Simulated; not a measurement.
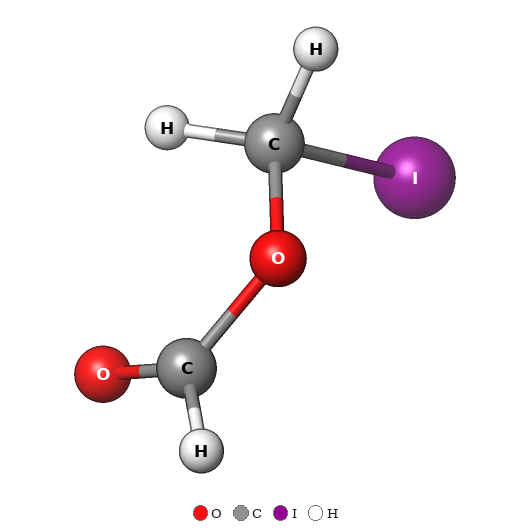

The picture shows the input geometry.

The calculation was set up as follows.

```yaml
crystal:
  periodic: [false, false, false]
  atoms:
    - {symbol: O, position_ang: [1.579641, -0.072225, 0.901062]}
    - {symbol: C, position_ang: [0.579932, 0.540269, 1.108955]}
    - {symbol: O, position_ang: [-0.569536, 0.419411, 0.417514]}
    - {symbol: C, position_ang: [-0.565290, -0.494888, -0.640279]}
    - {symbol: I, position_ang: [0.123717, 0.385703, -2.477454]}
    - {symbol: H, position_ang: [0.439400, 1.291384, 1.897028]}
    - {symbol: H, position_ang: [0.096568, -1.334024, -0.445688]}
    - {symbol: H, position_ang: [-1.592435, -0.792629, -0.817040]}
basis:
  gaussian: {orbitals: def2-SVP}
hamiltonian: {xc: {name: r2SCAN}, dispersion: d3bjatm}
md: {timestep: 1 fs, n_steps: 50, ensemble: nve, temperature: 500, initial_velocities: maxwell_boltzmann, seed: 369}
```

It was started with:

```sh
dft run in.yaml --threads 4 --pin off --events-out ev --progress --plain --max-ram 10444MiB
```

Output (its end):

```
mean field -14312.47482629 eV, -525.9737485223 hartree, gradient 2.0e-5 eV, S^2 0.000000; 1 other end points of the search recorded, 0 dependent functions left out
the calculation of the forces begins
reference -14312.47483421 eV, -525.9737488133 hartree; 28, 28 occupied and 69, 69 virtual orbitals, 1092 factors
md step    50: t =    50.00 fs  T =   266.7 K  F+E_penalty+E_count = -14312.52392109 eV  E_kin = 0.206834 eV  conserved = -14312.31708741 eV  (29 SCF iters)
Total energy: -14312.52392901 eV, -525.9755530138 hartree
Atom 0 at     1.573707    -0.066814     0.903333 Å, force     3.241608    -1.720561    -0.514065 eV/Å
Atom 1 at     0.638089     0.553769     1.165163 Å, force    -4.617539     1.805549     0.076346 eV/Å
Atom 2 at    -0.610703     0.395391     0.469557 Å, force     0.949697     0.226948     0.491188 eV/Å
Atom 3 at    -0.613086    -0.509924    -0.591354 Å, force     0.401395     0.517918     0.232007 eV/Å
Atom 4 at     0.128493     0.387572    -2.494857 Å, force    -0.189379     0.069581     0.063834 eV/Å
Atom 5 at     0.460714     1.345693     1.955917 Å, force     0.220489    -0.538366    -0.505918 eV/Å
Atom 6 at     0.158959    -1.279860    -0.463476 Å, force    -0.387334    -0.299886     0.125923 eV/Å
Atom 7 at    -1.653289    -0.822761    -0.781948 Å, force     0.381062    -0.061184     0.030685 eV/Å
Dipole moment:    -0.243974    -0.052174     0.392989 e Å
```

The run converged.

Run time: the calculation behind this (8 atoms in its input) took 54 s of wall time on 4 threads (processor not recorded). The program was a development build.
